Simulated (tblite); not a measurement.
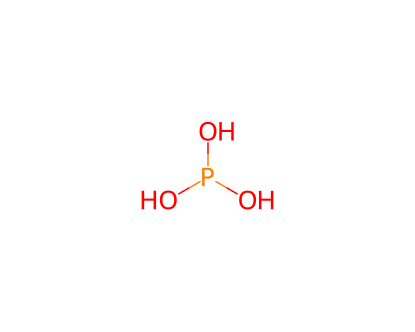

(Drawn from a calculation with tblite.)

Skeletal drawing of a molecule.

Question: Transcribe the drawing into SMILES.

Answer: OP(O)O

Question: What is the molecular formula?

Answer: H3O3P.

Question: An optimisation with GFN2-xTB gave a structure of which point group?

Answer: C3.

Cost: the GFN2-xTB harmonic vibrations run behind this (7 atoms in its input) took 0.06 s of wall time on one thread of Intel Xeon 6975P-C, with a peak memory of 0.18 GiB. The host was shared with other jobs.
